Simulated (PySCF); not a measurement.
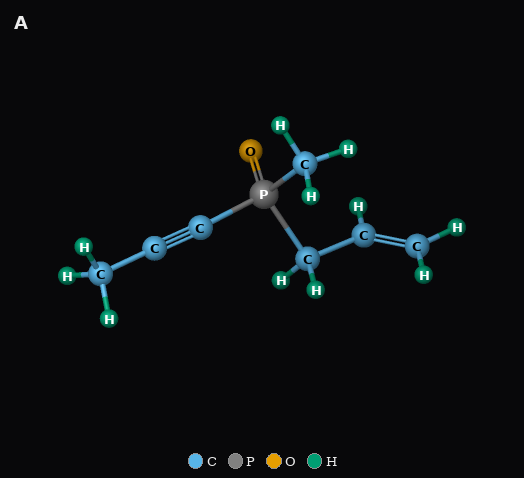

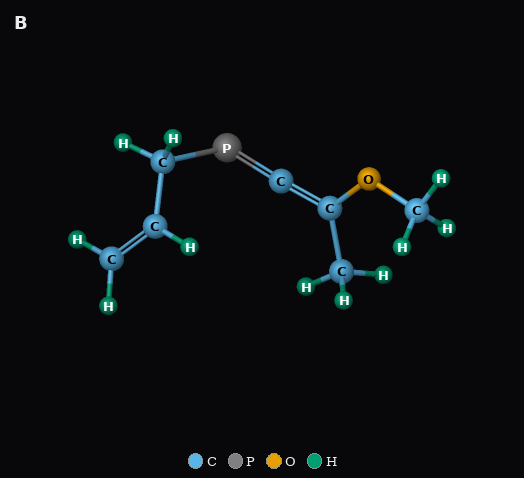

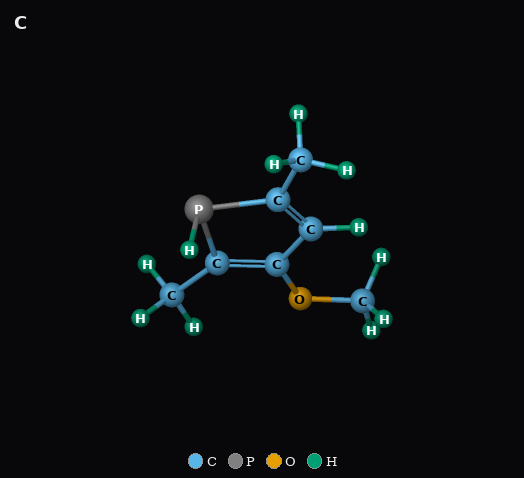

3 stationary structures of one formula. Geometries: GFN2-xTB. Electronic energies: PBE0/pcSseg-1 (PySCF 2.14.0), without zero-point energy. No frequency run is at hand to confirm each as a minimum. Each is one conformer, not always the lowest.

Are they conformers, stereoisomers or constitutional isomers?

They are constitutional isomers of C7H11OP: A `C=CC[P@@](C)(=O)C#CC`, B `C=CCP=C=C(C)OC`, C `COc1cc(C)[pH]c1C`.

Which is lowest in energy, and by how much?

C is lowest; A lies 9.3 kcal/mol above it, B lies 42.7 kcal/mol above it.

The geometry is semi-empirical. Around P such bond lengths and angles can be off by a tenth of an ångström or more and by several degrees, and values that hang on the shape move with them.

Timing: 3 timed runs behind this (PBE0/pcSseg-1 NMR shielding; inputs of 20 atoms) took 1.9 to 2.1 min of wall time each, on one thread (processor not recorded).
